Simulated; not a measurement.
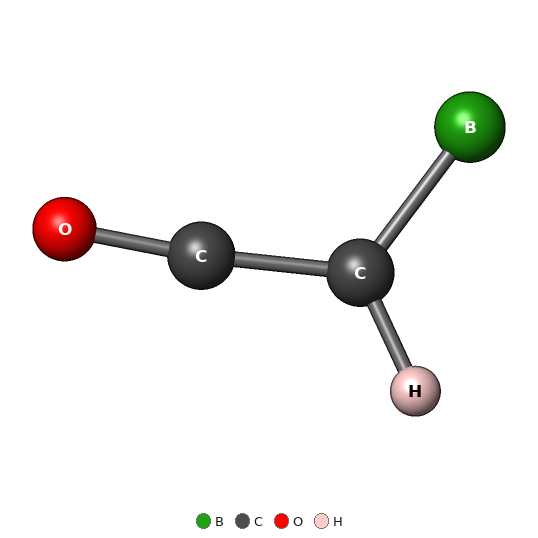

The picture shows a molecular structure as a ball-and-stick model.

The computed structure is the end point of a PBE0-D4/def2-TZVP optimisation. No frequency run is at hand to confirm it as a minimum.

Description:

Formula C₂HBO. The point group is Cs. All atoms lie on one plane. Coordination: 1 C trigonal planar; 1 C linear.

More results for the same structure follow; atom numbers are the same in all pictures, views and colours differ.

**Electronic properties**

No frequency run is at hand to confirm it as a minimum. Level of theory: RKS PBE0-D4/def2-TZVPP.

Predict the main results.

- HOMO energy (Kohn–Sham orbital): −6.53 eV
- LUMO energy (Kohn–Sham orbital): −2.30 eV
- HOMO–LUMO gap: 4.24 eV

**Dipole moment**

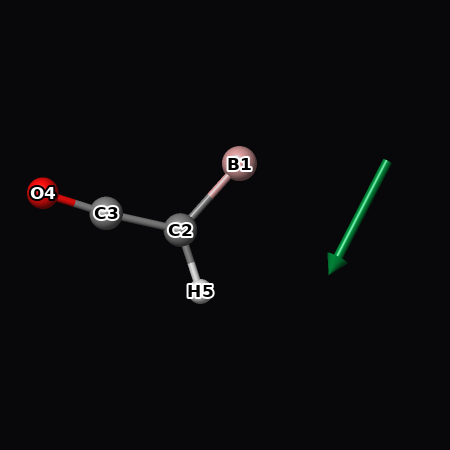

The arrow beside the molecule shows the direction of the dipole moment, from the negative to the positive end (its length means nothing). No frequency run is at hand to confirm it as a minimum. Method: RKS PBE0-D4/def2-TZVP.

> Estimate the dipole moment.

2.86 D; it points from the side of B1 to the side of O4, H5 (the outermost atoms at the two ends).

**Charges**

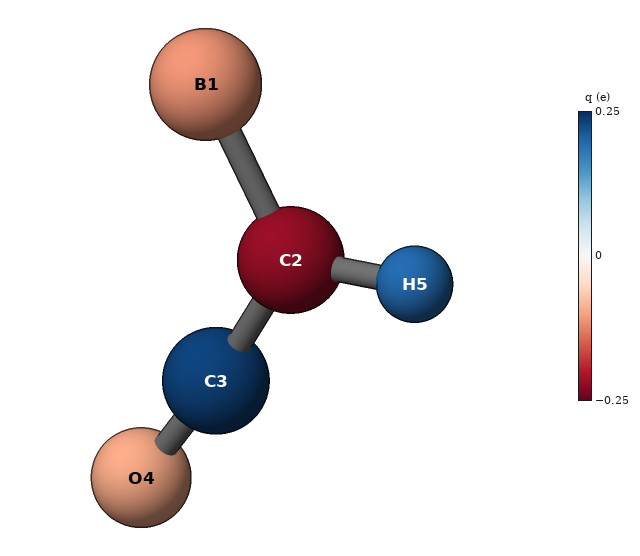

Atoms are coloured by their Mulliken charges. No frequency run is at hand to confirm it as a minimum. Level of theory: RKS PBE0-D4/def2-TZVP.

List the Mulliken charges.

| atom | value (e) |
| --- | --- |
| B1 | −0.11 |
| C2 | −0.22 |
| C3 | 0.23 |
| O4 | −0.10 |
| H5 | 0.19 |

Mulliken values depend strongly on the basis set and can even reverse the polarity of a bond.

Wall times with 5 atoms in the input: PBE0-D4/def2-TZVPP, 1.1 s; PBE0-D4/def2-TZVP, 11 s. They ran on 2 threads of Intel Xeon Platinum 8223CL. Launch command: `dft run in.yaml --threads 2 --pin off --events-out ev --progress --plain --max-ram 4352MiB`. This isn't a like-for-like benchmark. The hosts were shared, and the program was a development build.
